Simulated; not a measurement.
Geometry relaxation of GaSb (part 1 of 5)

System: GaSb (8 atoms in the cell).
Method: DFT PBE, scalar-relativistic, plane waves, PAW, spin-polarised.

The run did not end well. It belongs to a series of runs on one base structure; here: zigzag ribbon, 4 formula units a period, edge spins parallel.

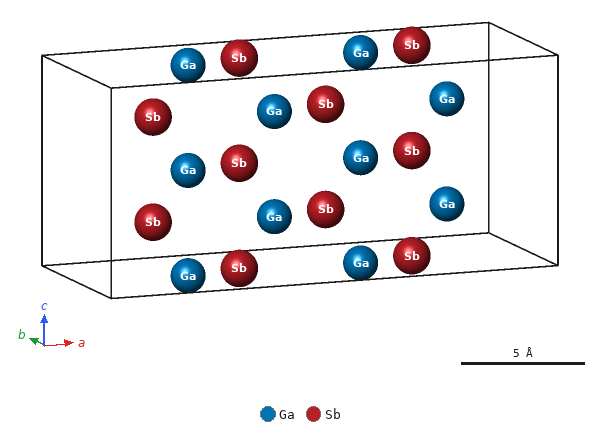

**Figure 1.** The starting structure (spheres-only view of the 2 repeat of the cell, with the vacuum cut short, seen slightly off an axis). An atom can appear more than once, as a periodic image.

Outcome

```json
{"quantity": "outcome", "value": "not converged"}
{"quantity": "hardware", "value": "4 threads of Intel Xeon (Granite Rapids), 16 GiB of memory available, shared host"}
{"quantity": "wall time", "value": "25 min (CPU time 1.6 h)"}
{"quantity": "peak memory", "value": "3 GiB"}
```

Diagnosis

The run did not converge: “variable-cell relaxation did not converge after 45 steps: max|allowed force component| = 8.49e-2 eV/Å (threshold 2.0e-2), largest principal stress residual = 2.82e-2 GPa on the free part of the cell (threshold 3.0e-2). Raise `relax.max_steps` over both its present limit and 45, loosen the thresholds, or start from a cell closer to the target (`relax.cell.p_target` or `relax.cell.sigma_target`) …” Its last values are not results. Warnings of the run: some starting moments were not kept.

The input
```yaml
crystal:
  lattice:
    - [21.6, 0.0, 0.0]
    - [0.0, 10.0, 0.0]
    - [0.0, 0.0, 4.3757280978]
  atoms:
    - { symbol: Ga, position: [0.2660807597, 0.4651641621, 0.0] }
    - { symbol: Ga, position: [0.4415201899, 0.4651641621, 0.5] }
    - { symbol: Ga, position: [0.6169596201, 0.4651641621, 0.0] }
    - { symbol: Ga, position: [0.7923990504, 0.4651641621, 0.5], spin: 1.0 }
    - { symbol: Sb, position: [0.2076009496, 0.5348358379, 0.5], spin: 1.0 }
    - { symbol: Sb, position: [0.3830403799, 0.5348358379, 0.0] }
    - { symbol: Sb, position: [0.5584798101, 0.5348358379, 0.5] }
    - { symbol: Sb, position: [0.7339192403, 0.5348358379, 0.0] }
basis:
  ecutwfc: 420
kpoints:
  mp_grid: { grid: [1, 1, 12] }
hamiltonian:
  xc: pbe
scf:
  occupations: { method: gaussian, width: 0.05 }
output:
  forces: true
  stress: true
  eigenvalues: true
  populations: true
  write_density: true
  write_potential: true
  elf: true
  volumetric_format: npy
magnetization:
  spin_polarized: true
relax:
  adjacent_minimum: "off"
  f_tol: 0.02
  max_steps: 45
  cell: { fix: [a, b, alpha, beta, gamma], stress_tol: 0.03 }
```

Run as:
```bash
dft run input.yaml --threads 4 --pin off --max-ram 11264MiB --backend cpu --events-out ev --progress --plain --runs-dir out
```

Log
```
Engine: dft, x86_64-unknown-linux-gnu
Pseudopotentials: kind: paw
Pseudopotential: Ga, paw, valence charge 13, recommended cutoff 420 eV (normal), Ga.paw
Pseudopotential: Sb, paw, valence charge 15, recommended cutoff 420 eV (normal), Sb.paw
Functional definition: PBE
  parameter kappa = 0.804
  parameter beta = 0.06672455060314922
  exchange = pbe_x(kappa = kappa, mu = beta*pi^2/3)
  correlation = pbe_c(beta = beta)
Crystal: 8 atoms, lattice volume = 945.157 Å³
Basis set: ecut = 420 eV, 18547 PW (Γ), exchange–correlation on 300×144×60 points (8 copies of the dense FFT grid, shifted against one another)
Bands: 69, of which v1, the nominal top of the filled ones, is band 56 counted from 1 (55 counted from 0)
Symmetry: 2 space group operations
Space group: Pm (ITA 6), of the structure as read, at distance tolerance 9.8e-5 Å
Magnetic group: BNS 6.18 (UNI 25), of the structure as read, at distance tolerance 9.8e-5 Å
k-points: 7 of 12
Non-local potential: Ga, projectors of the file, l = 0: 2, l = 1: 2, l = 2: 3, l = 3: 1
Non-local potential: Sb, projectors of the file, l = 0: 2, l = 1: 2, l = 2: 2, l = 3: 2
PAW form: soft (Blöchl's): semilocal exchange-correlation on the pseudo side does not see the compensation charge
PAW one-centre angular grid: Ga, 590 points (default); XC on 64 Gauss nodes
PAW one-centre angular grid: Sb, 590 points (default); XC on 64 Gauss nodes
Initial density: superposition of atomic densities (neutral atoms: chi_scale 0, normalization atom)
Starting moments: Σ|m| = 2 μB on 2 of 8 sites
Initial wavefunctions: pseudopotential atomic-orbital guess
Functional: x = pbe(κ = 0.804, μ = 0.2195149727645171), c = pbe(β = 0.06672455060314922)
SCF iter   1: F=—  HF=-41066.907194 eV  |F-HF|=—  |Δ(HF+E_count)|=         —  Δρ=1.92e-2 (↑1.87e-2 ↓1.92e-2)  dr2=5.93e0  dr2_m=2.74e0  M=0.443 μB ∫|m|=0.521 μB  β_m=0.30  ethr=3.10e-3  ⟨swp⟩=7.9  Hψ=4017  notcnv=0  defer=2
preconditioner: auto → LDOS  [metal: Δε(μ)=0.041 eV  Ē_g=12.864 eV  σ=0.050 eV  W_gap=0.41  n_scr=112 (ndim 8)  ℏωp=10.2 eV  f_vac=0.638  D(μ)=2.76/eV (n_scr^D=10)]
spin=Collinear: LDOS preconditioning applied to the charge; magnetization (m = ρ↑ − ρ↓) channel mixes plain (no charge-response kernel on spin).
SCF iter   2: F=—  HF=-41066.557069 eV  |F-HF|=—  |Δ(HF+E_count)|=   3.50e-1  Δρ=1.34e-2 (↑1.31e-2 ↓1.34e-2)  dr2=2.08e0  dr2_m=1.36e0  M=0.382 μB ∫|m|=0.456 μB  β_m=0.30  ethr=3.10e-3  ⟨swp⟩=2.0  Hψ=1208  notcnv=0  defer=86
SCF iter   3: F=—  HF=-41066.397371 eV  |F-HF|=—  |Δ(HF+E_count)|=   1.60e-1  Δρ=9.05e-3 (↑8.84e-3 ↓9.05e-3)  dr2=3.45e-1  dr2_m=6.74e-1  M=0.448 μB ∫|m|=0.476 μB  β_m=0.30  ethr=1.85e-3  ⟨swp⟩=2.1  Hψ=1008  notcnv=0  defer=86
SCF iter   4: F=—  HF=-41066.422942 eV  |F-HF|=—  |Δ(HF+E_count)|=   2.56e-2  Δρ=6.39e-3 (↑6.23e-3 ↓6.39e-3)  dr2=1.32e-1  dr2_m=3.35e-1  M=0.537 μB ∫|m|=0.556 μB  β_m=0.30  ethr=3.08e-4  ⟨swp⟩=2.1  Hψ=1151  notcnv=0  defer=80
SCF iter   5: F=—  HF=-41066.433173 eV  |F-HF|=—  |Δ(HF+E_count)|=   1.02e-2  Δρ=4.43e-3 (↑4.38e-3 ↓4.43e-3)  dr2=3.04e-2  dr2_m=1.67e-1  M=0.635 μB ∫|m|=0.652 μB  β_m=0.30  ethr=1.18e-4  ⟨swp⟩=2.4  Hψ=1159  notcnv=0  defer=79
SCF iter   6: F=—  HF=-41066.446948 eV  |F-HF|=—  |Δ(HF+E_count)|=   1.38e-2  Δρ=3.14e-3 (↑3.14e-3 ↓3.13e-3)  dr2=1.12e-2  dr2_m=8.44e-2  M=0.733 μB ∫|m|=0.749 μB  β_m=0.30  ethr=2.72e-5  ⟨swp⟩=2.1  Hψ=1164  notcnv=0  defer=74
SCF iter   7: F=—  HF=-41066.458710 eV  |F-HF|=—  |Δ(HF+E_count)|=   1.18e-2  Δρ=2.27e-3 (↑2.27e-3 ↓2.24e-3)  dr2=2.42e-3  dr2_m=4.38e-2  M=0.796 μB ∫|m|=0.815 μB  β_m=0.30  ethr=1.00e-5  ⟨swp⟩=2.0  Hψ=1080  notcnv=0  defer=74
SCF iter   8: F=—  HF=-41066.468935 eV  |F-HF|=—  |Δ(HF+E_count)|=   1.02e-2  Δρ=1.64e-3 (↑1.64e-3 ↓1.63e-3)  dr2=2.04e-3  dr2_m=2.31e-2  M=0.817 μB ∫|m|=0.842 μB  β_m=0.30  ethr=2.16e-6  ⟨swp⟩=2.0  Hψ=1469  notcnv=0  defer=74
SCF iter   9: F=—  HF=-41066.476078 eV  |F-HF|=—  |Δ(HF+E_count)|=   7.14e-3  Δρ=1.19e-3 (↑1.17e-3 ↓1.19e-3)  dr2=2.02e-3  dr2_m=1.20e-2  M=0.819 μB ∫|m|=0.850 μB  β_m=0.30  ethr=1.82e-6  ⟨swp⟩=2.0  Hψ=1281  notcnv=0  defer=74
SCF iter  10: F=—  HF=-41066.480629 eV  |F-HF|=—  |Δ(HF+E_count)|=   4.55e-3  Δρ=8.73e-4 (↑8.41e-4 ↓8.73e-4)  dr2=3.04e-3  dr2_m=6.31e-3  M=0.818 μB ∫|m|=0.855 μB  β_m=0.30  ethr=1.80e-6  ⟨swp⟩=2.0  Hψ=1146  notcnv=0  defer=74
SCF iter  11: F=—  HF=-41066.483599 eV  |F-HF|=—  |Δ(HF+E_count)|=   2.97e-3  Δρ=6.58e-4 (↑6.03e-4 ↓6.58e-4)  dr2=5.22e-3  dr2_m=3.36e-3  M=0.815 μB ∫|m|=0.859 μB  β_m=0.30  ethr=1.80e-6  ⟨swp⟩=2.0  Hψ=1072  notcnv=0  defer=74
SCF iter  12: F=—  HF=-41066.485326 eV  |F-HF|=—  |Δ(HF+E_count)|=   1.73e-3  Δρ=4.97e-4 (↑4.29e-4 ↓4.97e-4)  dr2=4.69e-3  dr2_m=1.80e-3  M=0.811 μB ∫|m|=0.860 μB  β_m=0.30  ethr=1.80e-6  ⟨swp⟩=2.0  Hψ=1052  notcnv=0  defer=74
SCF iter  13: F=—  HF=-41066.486326 eV  |F-HF|=—  |Δ(HF+E_count)|=   1.00e-3  Δρ=3.82e-4 (↑3.06e-4 ↓3.82e-4)  dr2=4.14e-3  dr2_m=9.78e-4  M=0.807 μB ∫|m|=0.861 μB  β_m=0.30  ethr=1.80e-6  ⟨swp⟩=2.0  Hψ=978  notcnv=0  defer=74
SCF iter  14: F=—  HF=-41066.487014 eV  |F-HF|=—  |Δ(HF+E_count)|=   6.87e-4  Δρ=3.05e-4 (↑2.21e-4 ↓3.05e-4)  dr2=4.55e-3  dr2_m=5.50e-4  M=0.803 μB ∫|m|=0.861 μB  β_m=0.30  ethr=1.80e-6  ⟨swp⟩=1.7  Hψ=915  notcnv=0  defer=74
SCF iter  15: F=—  HF=-41066.487483 eV  |F-HF|=—  |Δ(HF+E_count)|=   4.70e-4  Δρ=2.58e-4 (↑1.57e-4 ↓2.58e-4)  dr2=5.15e-3  dr2_m=3.22e-4  M=0.798 μB ∫|m|=0.861 μB  β_m=0.30  ethr=1.80e-6  ⟨swp⟩=1.1  Hψ=894  notcnv=0  defer=74
Mixer restart at iter 15: flushing history
spin-set hold released at iteration 15 (site moments' squared step at or under half its running peak, from the soft ceiling on): the magnetisation degrees of freedom join the quasi-Newton model from the next iteration; the mixer history was flushed
SCF iter  16: F=—  HF=-41066.487631 eV  |F-HF|=—  |Δ(HF+E_count)|=   1.47e-4  Δρ=2.09e-4 (↑1.13e-4 ↓2.09e-4)  dr2=3.82e-3  dr2_m=1.90e-4  M=0.792 μB ∫|m|=0.860 μB  β_m=0.59  ethr=1.80e-6  ⟨swp⟩=1.1  Hψ=893  notcnv=0  defer=74
SCF iter  17: F=—  HF=-41066.487935 eV  |F-HF|=—  |Δ(HF+E_count)|=   3.05e-4  Δρ=9.84e-5 (↑5.96e-5 ↓9.84e-5)  dr2=4.26e-4  dr2_m=4.79e-5  M=0.750 μB ∫|m|=0.874 μB  β_m=0.69  ethr=1.80e-6  ⟨swp⟩=2.0  Hψ=1088  notcnv=0  defer=74
SCF iter  18: F=—  HF=-41066.488246 eV  |F-HF|=—  |Δ(HF+E_count)|=   3.10e-4  Δρ=8.96e-5 (↑8.08e-5 ↓8.96e-5)  dr2=7.30e-5  dr2_m=5.76e-5  M=0.716 μB ∫|m|=0.906 μB  β_m=0.71  ethr=3.80e-7  ⟨swp⟩=2.6  Hψ=1507  notcnv=0  defer=70
SCF iter  19: F=—  HF=-41066.488584 eV  |F-HF|=—  |Δ(HF+E_count)|=   3.38e-4  Δρ=7.61e-5 (↑7.61e-5 ↓7.07e-5)  dr2=4.16e-5  dr2_m=4.56e-5  M=0.688 μB ∫|m|=0.933 μB  β_m=0.85  ethr=6.52e-8  ⟨swp⟩=2.4  Hψ=1658  notcnv=0  defer=70
SCF iter  20: F=—  HF=-41066.488805 eV  |F-HF|=—  |Δ(HF+E_count)|=   2.21e-4  Δρ=5.95e-5 (↑5.95e-5 ↓5.42e-5)  dr2=1.87e-5  dr2_m=2.69e-5  M=0.672 μB ∫|m|=0.951 μB  β_m=0.59  ethr=3.72e-8  ⟨swp⟩=2.5  Hψ=1674  notcnv=0  defer=70
SCF iter  21: F=—  HF=-41066.488971 eV  |F-HF|=—  |Δ(HF+E_count)|=   1.66e-4  Δρ=2.98e-5 (↑2.98e-5 ↓2.20e-5)  dr2=1.83e-5  dr2_m=5.23e-6  M=0.657 μB ∫|m|=0.969 μB  β_m=0.78  ethr=1.67e-8  ⟨swp⟩=3.0  Hψ=1850  notcnv=0  defer=70
SCF iter  22: F=—  HF=-41066.489004 eV  |F-HF|=—  |Δ(HF+E_count)|=   3.28e-5  Δρ=7.77e-6 (↑6.94e-6 ↓7.77e-6)  dr2=4.35e-6  dr2_m=2.39e-7  M=0.648 μB ∫|m|=0.981 μB  β_m=0.76  ethr=1.64e-8  ⟨swp⟩=3.0  Hψ=1678  notcnv=0  defer=70
SCF iter  23: F=—  HF=-41066.489001 eV  |F-HF|=—  |Δ(HF+E_count)|=   2.45e-6  Δρ=8.26e-6 (↑6.69e-6 ↓8.26e-6)  dr2=2.07e-6  dr2_m=4.24e-7  M=0.652 μB ∫|m|=0.978 μB  β_m=0.72  ethr=3.88e-9  ⟨swp⟩=2.3  Hψ=1658  notcnv=0  defer=70
SCF iter  24: F=—  HF=-41066.489004 eV  |F-HF|=—  |Δ(HF+E_count)|=   2.74e-6  Δρ=2.21e-6 (↑2.15e-6 ↓2.21e-6)  dr2=1.68e-7  dr2_m=2.55e-8  M=0.649 μB ∫|m|=0.981 μB  β_m=0.66  ethr=1.85e-9  ⟨swp⟩=2.4  Hψ=1365  notcnv=0  defer=70
SCF iter  25: F=—  HF=-41066.489004 eV  |F-HF|=—  |Δ(HF+E_count)|=   1.38e-7  Δρ=8.77e-7 (↑8.77e-7 ↓7.28e-7)  dr2=3.22e-8  dr2_m=2.68e-9  M=0.649 μB ∫|m|=0.981 μB  β_m=0.68  ethr=8.93e-11  ⟨swp⟩=21.1  Hψ=7558  notcnv=0
SCF iter  26: F=—  HF=-41066.489004 eV  |F-HF|=—  |Δ(HF+E_count)|=   1.28e-8  Δρ=6.88e-7 (↑6.79e-7 ↓6.88e-7)  dr2=9.14e-9  dr2_m=3.63e-9  M=0.649 μB ∫|m|=0.981 μB  β_m=0.74  ethr=2.87e-11  ⟨swp⟩=9.1  Hψ=5745  notcnv=0
SCF iter  27: F=—  HF=-41066.489004 eV  |F-HF|=—  |Δ(HF+E_count)|=   2.49e-8  Δρ=1.98e-7 (↑1.94e-7 ↓1.98e-7)  dr2=2.59e-9  dr2_m=1.62e-10  M=0.649 μB ∫|m|=0.981 μB  β_m=0.79  ethr=8.16e-12  ⟨swp⟩=9.5  Hψ=5785  notcnv=0
SCF iter  28: F=-41066.489004 eV  HF=-41066.489004 eV  |F-HF|=1.27e-9  |Δ(HF+E_count)|=  6.48e-10  Δρ=1.20e-7 (↑1.15e-7 ↓1.20e-7)  dr2=1.31e-9  dr2_m=2.13e-11  M=0.649 μB ∫|m|=0.981 μB  ethr=2.31e-12  ⟨swp⟩=8.3  Hψ=5239  notcnv=0
SCF 1 converged in 28 iterations: F = -41066.489004 eV  dr2 = 1.31e-9
  greatest PAW one-centre occupation: 0.996 electrons in one spin orbital (limit 2), on the Sb atom at site 4 (counted from 0), in its partial waves of l = 2
relax step   1: F+E_penalty+E_count = -41066.48900434 eV  Δ(F+E_penalty+E_count) = +0.000e0 eV  max|allowed force component| = 4.303e-1 eV/Å  Δτ_max = 0.0000 Å  P = +0.093 GPa  Ω = 945.157 Å³  fix = [a, b, alpha, beta, gamma]  reactions: a +0.169, b +0.053 GPa; gamma -0.045 GPa/rad  (28 SCF iters, dr2 threshold 1.00e-7 eV, accepted)
Crystal: 8 atoms, lattice volume = 946.234 Å³
Basis set: ecut = 420 eV, 18571 PW (Γ), exchange–correlation on 300×144×60 points (8 copies of the dense FFT grid, shifted against one another)
Initial density: handed on by an earlier stage of this run
Starting moments: Σ|m| = 2 μB on 2 of 8 sites; this step starts from the density that it was given
Initial wavefunctions: those handed on with the density
iter 1 solved again at ethr=1.55e-4 eV; its pass at ethr=3.10e-3 eV (dr2=1.74e-1 eV) is discarded
```
